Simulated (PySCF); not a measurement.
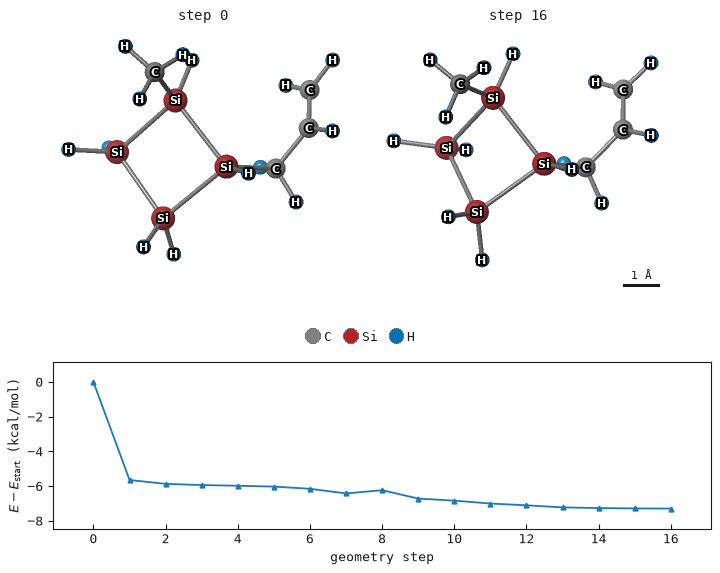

First and last geometry of a relaxation of C4H14Si4, with the history of the run. The picture is a ball-and-stick view, seen at a tilt.

The start comes from GFN2-xTB. Its atoms were then displaced at random by about 0.01 Å.

All numbers below come from PBE0-D3(BJ)/def2-SVP geometry optimisation, gas phase (PySCF 2.14.0, density-fitted response routines). 

What do the curves and the structures tell?

It converged. The atom that moves furthest after the best rigid fit is an H atom (1.21 Å). By element the largest moves are H 1.21 Å, Si 0.50 Å, C 0.48 Å. Among the contacts that change: C–H 1.060 → 1.095 Å, C–Si 1.879 → 1.911 Å, Si–Si 2.393 → 2.361 Å, H–Si 1.468 → 1.499 Å. Among the angles between lasting bonds that change: C–Si–H 104.2° → 111.3°, H–Si–H 103.0° → 109.1°, Si–Si–H 114.9° → 108.9°. Among other motions, torsion angles change about Si–Si by about 25°, Si–Si by about 25°, Si–Si by about 25°. After 16 geometry steps the energy has fallen by 7.29 kcal/mol. Cost: 7.7 min on 1 thread of Arm Neoverse V1 (shared host).
